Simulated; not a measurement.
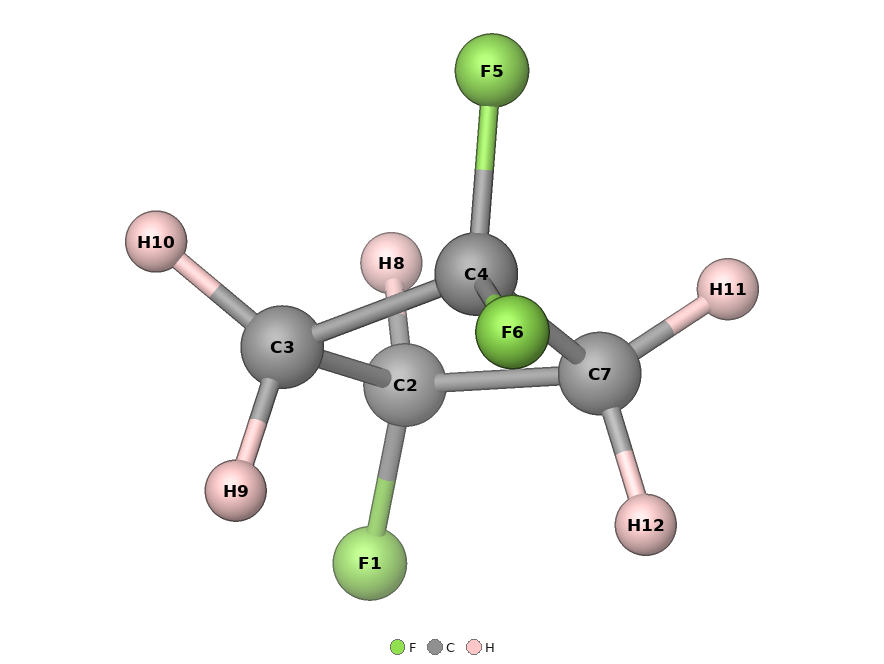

Depth is shown by fading: the farther an atom, the more it takes the colour of the background. The geometry was computed by an optimisation with PBE-D4/def2-SVP. No frequency run is at hand to confirm it as a minimum.

### What is the conformation of the ring C2–C3–C4–C7?

It is puckered (butterfly). The Cremer–Pople amplitude Q is 0.23 Å.

### Give the torsion angles round the ring, beginning with the bond from its second to its third atom.

−17°, 17°, −17°, 17°.

Timing: the calculation behind this (12 atoms in its input) needed 10 s of wall time on 4 threads of Intel Xeon Platinum 8259CL. The host was shared, and the program was a development build.
